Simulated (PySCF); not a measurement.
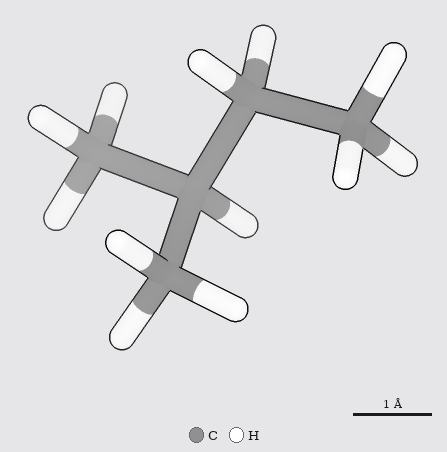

Starting structure of C$_{5}$H$_{12}$. The picture is a stick view, seen at a tilt.

The start comes from MMFF94s.

The calculation used PBE0-D3(BJ)/def2-SVP geometry optimisation, gas phase (PySCF 2.14.0, density-fitted response routines).

```xyz
17

C     1.8086   -0.7396   -0.6976
C     1.0148    0.0916    0.3003
C    -0.4252    0.3881   -0.1532
C    -1.2646   -0.8825   -0.2948
C    -1.0957    1.3430    0.8372
H     1.8053   -0.2739   -1.6880
H     1.4057   -1.7525   -0.7879
H     2.8491   -0.8272   -0.3682
H     1.0067   -0.4229    1.2691
H     1.5452    1.0400    0.4519
H    -0.3908    0.8870   -1.1301
H    -0.8747   -1.5316   -1.0847
H    -1.2814   -1.4535    0.6397
H    -2.2990   -0.6368   -0.5588
H    -2.1096    1.5957    0.5092
H    -1.1634    0.8974    1.8356
H    -0.5308    2.2776    0.9203
```

Where does the relaxation end?

The largest move after the best rigid fit is that of H12, 0.038 Å. By element the largest moves are H 0.038 Å, C 0.019 Å. Some distances before and after: C2–H9 1.097 → 1.106 Å, C1–H6 1.094 → 1.102 Å, C2–C3 1.539 → 1.531 Å, C2–H10 1.097 → 1.104 Å. After 3 geometry steps the energy has fallen by 0.025 eV.

The structure at the end:

```xyz
17

C     1.8139   -0.7431   -0.6992
C     1.0105    0.0960    0.2823
C    -0.4322    0.3874   -0.1401
C    -1.2610   -0.8832   -0.2978
C    -1.0956    1.3465    0.8420
H     1.8325   -0.2787   -1.6987
H     1.3997   -1.7564   -0.8138
H     2.8573   -0.8540   -0.3669
H     0.9959   -0.3990    1.2711
H     1.5266    1.0591    0.4397
H    -0.3915    0.8884   -1.1266
H    -0.8512   -1.5548   -1.0667
H    -1.3000   -1.4445    0.6513
H    -2.2973   -0.6473   -0.5857
H    -2.1157    1.6101    0.5218
H    -1.1698    0.8921    1.8443
H    -0.5222    2.2813    0.9432
```

Time and hardware: the PBE0-D3(BJ)/def2-SVP geometry optimisation behind this (17 atoms in its input) took 36 s of wall time on one thread of Arm Neoverse N1, with a peak memory of 0.56 GiB. The host was shared, so the time is rough.
